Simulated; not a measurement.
# Is the response still linear at 0.25 V/Å? 1T-GeS2 bilayer, AA

The dipole of a slab grows in proportion to a weak field along its normal. Does the weak-field slope carry to a strong field?

**Method.** Plane waves with PAW datasets (the program's set soft_2), PBEsol-D3(BJ); atoms held at their relaxed places, 18 Å of vacuum, dipole correction, cell area 9.86 Å², 18×18 k-points, smearing 0.02585 eV. Without field the slab has a gap of 0.58 eV.

```
  run  field (V/Å)  dipole (e·Å)
run 1        −0.03      −0.01588
run 2         0.00       0.00000
run 3         0.03       0.01588
run 4         0.25             ?
```

Q: Estimate the withheld value from the rows shown.

A least-squares line through the 3 rows shown has slope 0.529333 and intercept 0.000000; no row lies more than 0.00001 e·Å off it. A perfect conductor with that slope would be 180.95 × 0.52933 / 9.86 = 9.71 Å thick. At 0.25 it gives 0.529333 × 0.25 + 0.000000 = 0.13233 e·Å, beyond the rows fitted. Rounding and scatter of the rows alone allow about ±0.00004 e·Å there.

The run itself gives 0.13241 e·Å: a miss of +0.00008 e·Å. That is under 1 % of the induced dipole, so the response is still linear.

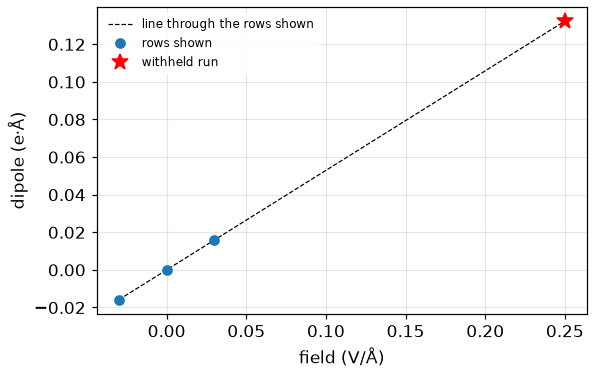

The fit and the withheld run.

**Limits.** Ions are held, so this is the electronic response. Of the series that stay linear within 1 %, this collection keeps about one in seven, and it keeps all that bend.

Wall times in the study that this comes from, which may hold more runs than are used here (GeS2, 6 atoms, cutoff 420 eV), all on 4 threads of Arm Neoverse V2, shared host:

| run | level | k-mesh | runs | wall time |
| --- | --- | --- | --- | --- |
| cell relaxation | PBEsol-D3(BJ) | 12×12×1 | 1 | 46 s |
| SCF, bands and DOS | PBEsol-D3(BJ) | 18×18×1 | 2 | 23 to 25 s each |
| SCF and bands | PBEsol-D3(BJ) | 18×18×1 | 4 | 15 to 16 s each |
| relaxation of atoms | PBEsol-D3(BJ) | 12×12×1 | 2 | 14 to 15 s each |
| SCF and bands | PBE, spin-orbit | 12×12×1 | 2 | 63 to 83 s each |

[Logs are printed without paths, hosts, clocks, repeated set-up lines and the standing remarks that a program may print on its own settings, such as how far it seeks lower states.]
